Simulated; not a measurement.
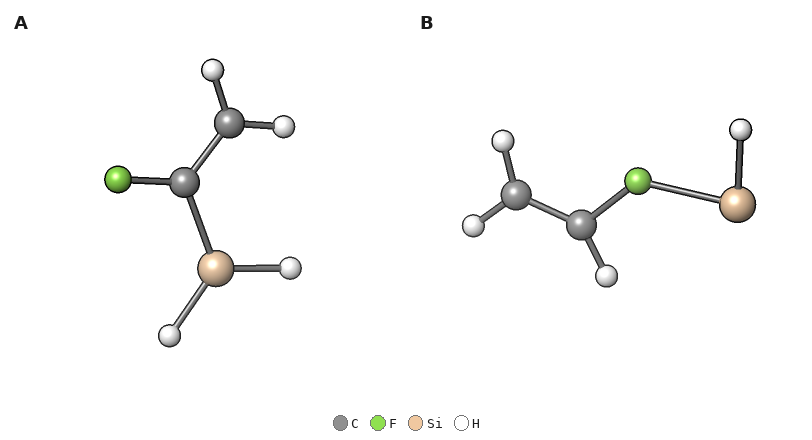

2 stationary structures of one formula. The species has charge +1 and is a spin singlet. Geometries: PBE0-D4/def2-TZVP. Electronic energies: r2SCAN-D4/def2-TZVPP, without zero-point energy. No frequency run is at hand to confirm each as a minimum. Each is one conformer, not always the lowest.

Which structure is the most stable?

A is lowest (Cs); B lies 21.3 kcal/mol above it (Cs).

Give E(B) − E(A) in kcal/mol at these levels too: B3LYP-D4/def2-TZVPP; ωB97M-V/def2-TZVPP; PBE-D4/def2-TZVPP; r2SCAN-D4/def2-TZVPP; PBE0-D4/def2-TZVP; PBE0-D4/def2-TZVPP; RHF-CCSD(T) (frozen core)/def2-TZVPP.

```tsv
level	E(B) − E(A) (kcal/mol)
B3LYP-D4/def2-TZVPP	+15.4
ωB97M-V/def2-TZVPP	+12.1
PBE-D4/def2-TZVPP	+18.7
r2SCAN-D4/def2-TZVPP	+21.3
PBE0-D4/def2-TZVP	+19.8
PBE0-D4/def2-TZVPP	+19.7
RHF-CCSD(T) (frozen core)/def2-TZVPP	+13.6
```

Time and hardware: 14 timed runs behind this (inputs of 8 atoms) needed 1.9 to 59 s of wall time each (median 4.3 s), on 2 threads of Arm Neoverse V1 or Arm Neoverse V2. The hosts were shared with other jobs. The program was a development build.
